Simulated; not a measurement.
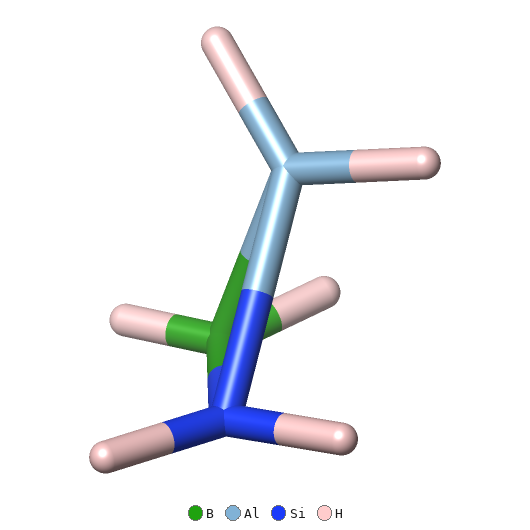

The computed structure is the end point of a PBE0-D4/def2-TZVP optimisation. No frequency run is at hand to confirm it as a minimum.

Question: Count the atoms of each element.

Answer: AlBH6Si, 9 atoms: 1 aluminium, 1 boron, 6 hydrogen and 1 silicon.

Question: How many sets of symmetry-equivalent atoms are there?

Answer: 9: 1 B, 1 Al, 1 Si, 1 H, 1 H, 1 H, 1 H, 1 H, 1 H.

Question: Which point group does it belong to?

Answer: C1.

Question: How many bonds of each kind are drawn?

Answer: 2 B–H, 2 Al–H, 2 Si–H, 1 Al–B, 1 Al–Si, 1 B–Si. Sticks follow a distance rule.

More results for the same structure follow; atom numbers are the same in all pictures, views and colours differ.

## Electronic properties

No frequency run is at hand to confirm it as a minimum. Method: RKS PBE0-D4/def2-TZVPP.

Question: Estimate the dispersion correction.

Answer: −14.1 kJ/mol.

Question: Estimate the HOMO energy (Kohn–Sham orbital).

Answer: −6.98 eV.

Question: What is the HOMO–LUMO gap?

Answer: 4.82 eV.

## Dipole moment

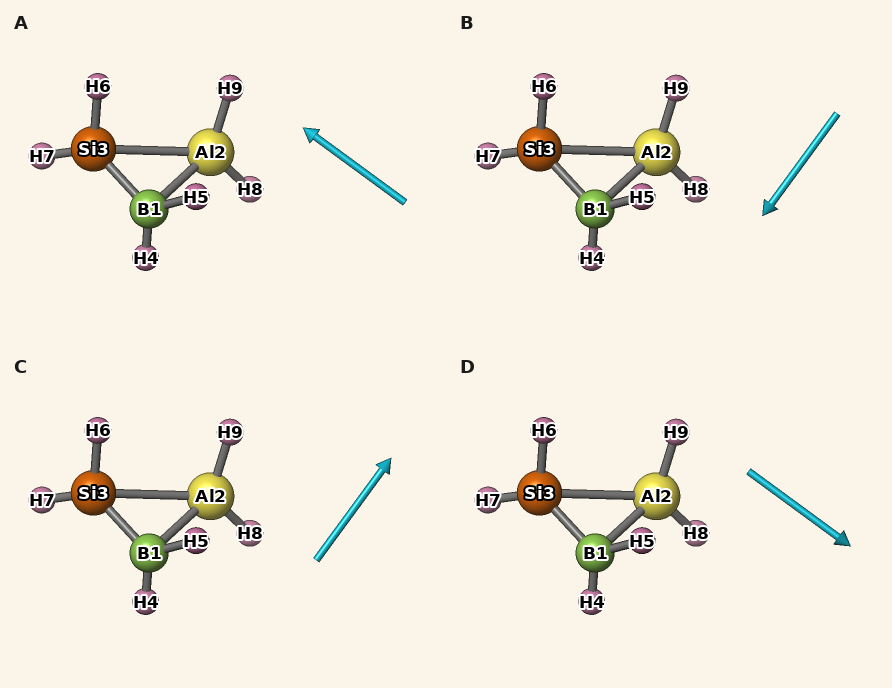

The same molecule four times, each with an arrow. No frequency run is at hand to confirm it as a minimum. Level of theory: RKS PBE0-D4/def2-TZVP.

Question: Which arrow points along the dipole moment, from the negative to the positive end?

Answer: A. The dipole moment is 1.03 D; it points from the side of H8 to the side of H7 (the outermost atoms at the two ends).

## Charges

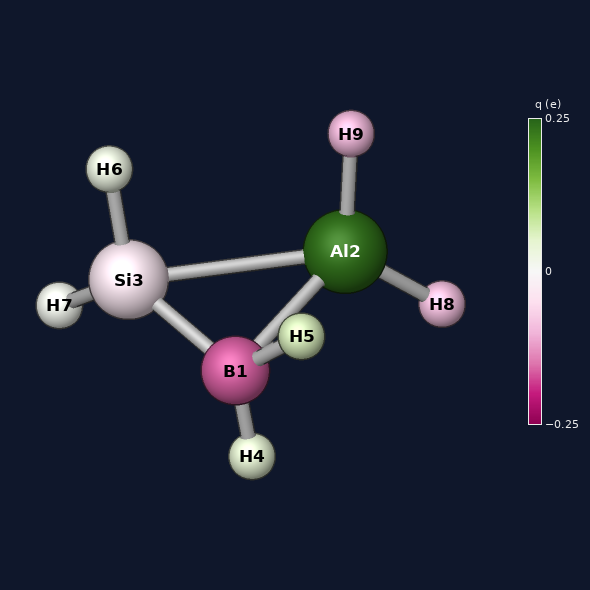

Atoms are coloured by their Mulliken charges. No frequency run is at hand to confirm it as a minimum. Properties computed with RKS PBE0-D4/def2-TZVP.

Question: Which atom carries the highest charge (most positive or least negative)?

Answer: Al2 (0.24 e).

Question: And the lowest?

Answer: B1 (−0.16 e).

List the Mulliken charges.

```tsv
atom	value (e)
B1	−0.16
Al2	0.24
Si3	−0.03
H4	0.04
H5	0.06
H6	0.02
H7	0.01
H8	−0.09
H9	−0.10
```

Mulliken values depend strongly on the basis set and can even reverse the polarity of a bond.

Wall-clock times with 9 atoms in the input: PBE0-D4/def2-TZVPP, 3.1 s; PBE0-D4/def2-TZVP, 17 s. They ran on 2 threads of Arm Neoverse V1. Launch command: `dft run in.yaml --threads 2 --pin off --events-out ev --progress --plain --max-ram 4352MiB`. This isn't a like-for-like benchmark. The hosts were shared with other jobs. The program was a development build.
